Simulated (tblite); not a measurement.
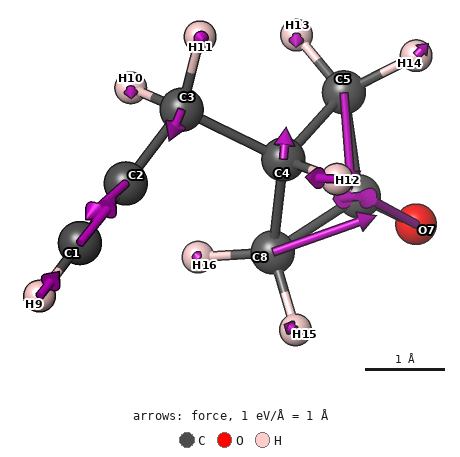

Starting geometry of C₇H₈O with the computed forces as purple arrows. A ball-and-stick model, seen from a free direction.

Computed with GFN2-xTB geometry optimisation, gas phase (tblite 0.8.0). 

Question: What follows when this structure is relaxed?

Answer: It isn't relaxed: the largest force vector, on a C atom, is 1.41 eV/Å. The final displacements have little in common with the starting forces (cosine between the two patterns 0.14). The energy falls by 2.98 kcal/mol in 70 geometry steps. The O atom moves most after the best rigid fit: 0.58 Å. By element the largest moves are O 0.58 Å, H 0.36 Å, C 0.21 Å. Some distances before and after: C–C 1.552 → 1.513 Å, C–H 1.109 → 1.091 Å, C–C 1.561 → 1.544 Å, C–H 1.063 → 1.049 Å. Among the angles between lasting bonds that change: C–C–H 109.6° → 113.3°, C–C–C 117.6° → 115.2°, H–C–H 110.4° → 108.0°. The run took 0.6 s on 1 thread of Arm Neoverse N1, with other jobs on the host.
